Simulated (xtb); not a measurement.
**Polarizability calculation of CH5GeO2**

CH5GeO2, multiplicity 2, computed with PTB (xtb 6.7.1 later snapshot).

The geometry comes from this level: PBE0-D4/def2-TZVP.

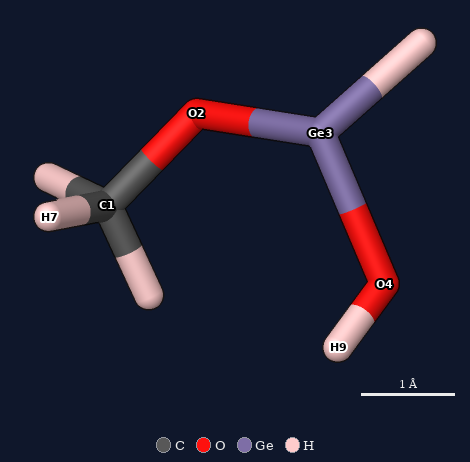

The input geometry (stick view, seen at a tilt; atoms are numbered from 1 in the order of the input). Sticks mark near contacts. Bond lengths as drawn: C–H 1.09 to 1.10 Å, C–O 1.41 Å, Ge–H 1.55 Å, Ge–O 1.78 to 1.79 Å and H–O 0.96 Å.

Input (mol.xyz)
```
9

C      0.36810     0.87400    -0.99860
O      0.37730    -0.52500    -0.85360
Ge     0.26920    -1.29270     0.75170
O     -1.01290    -0.49160     1.70560
H      0.32410     1.10030    -2.06640
H     -0.50300     1.33140    -0.51470
H      1.27740     1.33430    -0.59240
H     -0.27190    -2.71510     0.44750
H     -0.73990     0.33810     2.10370
```

Run on 1 thread of Arm Neoverse V1, 24 GiB of memory available, shared host.

Launch command:
```bash
xtb mol.xyz --uhf 1 --alpha --ptb > mol.out
```

Log
```
* xtb version 6.7.1
   ID    Z sym.   atoms
    1    6 C      1
    2    8 O      2, 4
    3   32 Ge     3
    4    1 H      5-9

           -------------------------------------------------
          |                Calculation Setup                |
           -------------------------------------------------

          program call               : xtb mol.xyz --uhf 1 --alpha --ptb
          coordinate file            : mol.xyz
          omp threads                :                     1

           -------------------------------------------------
          |                      P T B                      |
           -------------------------------------------------

                              @@@ @

          ...................................................
          :                      SETUP                      :
          :.................................................:
          :  # atomic orbitals                  77          :
          :  # shells                           35          :
          :  # electrons                        25          :
          :  # open shells                       1          :
          :  max. iterations                     2          :
          :  Hamiltonian                       PTB          :
          :  PC potential                    false          :
          :  electronic temp.          300.0000000     K    :
          :  -> integral cutoff          0.2500000E+02      :
          :  verbosity level                     2          :
          ...................................................

          --- Calculation progress: ---
              1st iteration...
              2nd iteration...
          --- Two-step SCF done. ---

           -------------------------------------------------
          |                Property Printout                |
           -------------------------------------------------

    * Orbital Energies and Occupations

         #    Occupation            Energy/Eh            Energy/eV
      -------------------------------------------------------------
         1        2.0000           -1.1714338             -31.8763
         2        2.0000           -1.0708487             -29.1393
         3        2.0000           -0.8013555             -21.8060
         4        2.0000           -0.7151777             -19.4610
         5        2.0000           -0.5730171             -15.5926
         6        2.0000           -0.5478990             -14.9091
         7        2.0000           -0.5451297             -14.8337
         8        2.0000           -0.5162727             -14.0485
         9        2.0000           -0.4781980             -13.0124
        10        2.0000           -0.4539389             -12.3523
        11        2.0000           -0.4307632             -11.7217
        12        2.0000           -0.4113803             -11.1942
        13        1.0000           -0.1612058              -4.3866 (HOMO)
        14                          0.1629797               4.4349 (LUMO)
        15                          0.1847295               5.0267
        16                          0.2452859               6.6746
        17                          0.2955771               8.0431
        18                          0.3092495               8.4151
        19                          0.3161588               8.6031
        20                          0.3394394               9.2366
        21                          0.3711379              10.0992
        22                          0.4505941              12.2613
        23                          0.4576602              12.4536
        24                          0.4804610              13.0740
       ...                                ...                  ...
        77                        118.6485799            3228.5922
      -------------------------------------------------------------
                  HL-Gap            0.3241855 Eh            8.8215 eV
             Fermi-level            0.0000000 Eh            0.0000 eV

    * Atomic partial charges (q)     Shell populations (p)
    ------------------------------------------------------------------------------------
      #  sym   q                     1          2          3          4          5
    ------------------------------------------------------------------------------------
      1  C    -0.12900               0.53908    0.26774    2.14704    0.81179    0.36335
      2  O    -0.27549               1.11612    0.38911    3.42156    1.28269    0.06600
      3  Ge    0.59559               0.83165    0.26825    1.39624    0.46052    0.44775
      4  O    -0.30565               1.08900    0.38780    3.42873    1.36431    0.03580
      5  H     0.05468               0.67974    0.13487    0.13072
      6  H     0.03960               0.68476    0.14390    0.13175
      7  H     0.03798               0.68587    0.14248    0.13367
      8  H    -0.03584               0.70583    0.25219    0.07782
      9  H     0.01813               0.55926    0.10377    0.31884
    ------------------------------------------------------------------------------------
      total:   0.00000

Wiberg/Mayer (AO) data.
largest (>0.10) Wiberg bond orders for each atom

 ---------------------------------------------------------------------------
     #   Z sym  total        # sym  WBO       # sym  WBO       # sym  WBO
 ---------------------------------------------------------------------------
     1   6      3.994 --     7      0.996     6      0.996     2      0.991
                             5      0.989
     2   8      2.019 --     1      0.991     3      0.974
     3  32      2.763 --     2      0.974     4      0.910     8      0.858
     4   8      2.013 --     9      1.058     3      0.910
     5   1      0.995 --     1      0.989
     6   1      0.997 --     1      0.996
     7   1      1.000 --     1      0.996
     8   1      0.930 --     3      0.858
     9   1      1.101 --     4      1.058
 ---------------------------------------------------------------------------

Topologies differ in total number of bonds
Writing topology from bond orders to xtbtopo.mol

 --------------------------------------
    Molecular dipole moment (a.u.)
    X        Y        Z
 --------------------------------------
    0.5392   0.5108   0.3702
 --------------------------------------
    Total dipole moment (a.u. / Debye):
    0.8299   2.1095

 --------------------------------------
    Molecular quadrupole tensor: (a.u.)
         X         Y         Z
    X   -2.5386
    Y   -1.3469    2.9979
    Z    8.1264    1.0140   -0.4593

 --------------------------------------
    Numerical polarizability tensor: (a.u.)
         X         Y         Z
    X   37.7123    0.6776   -6.0629
    Y    0.6776   53.2055   -2.1925
    Z   -6.0629   -2.1925   48.1138
 --------------------------------------
    Total isotropic dipole polarizability (a.u. / Å³):
   46.3439   6.8675

------------------------------------------------------------------------
------------------------------------------------------------------------
 total:
 *  cpu-time:     0 d,  0 h,  0 min,  0.027 sec
 * ratio c/w:     1.000 speedup
 SCF:
 *  cpu-time:     0 d,  0 h,  0 min,  0.026 sec
 * ratio c/w:     1.000 speedup
```

Standard error
```
normal termination of xtb
```

Key numbers

```tsv
quantity	value
outcome	converged
electrons treated	25
dipole moment	2.11 D
peak memory	0.076 GiB
```

Further notes kept with the run: no spin polarisation: high-spin states lie too high.
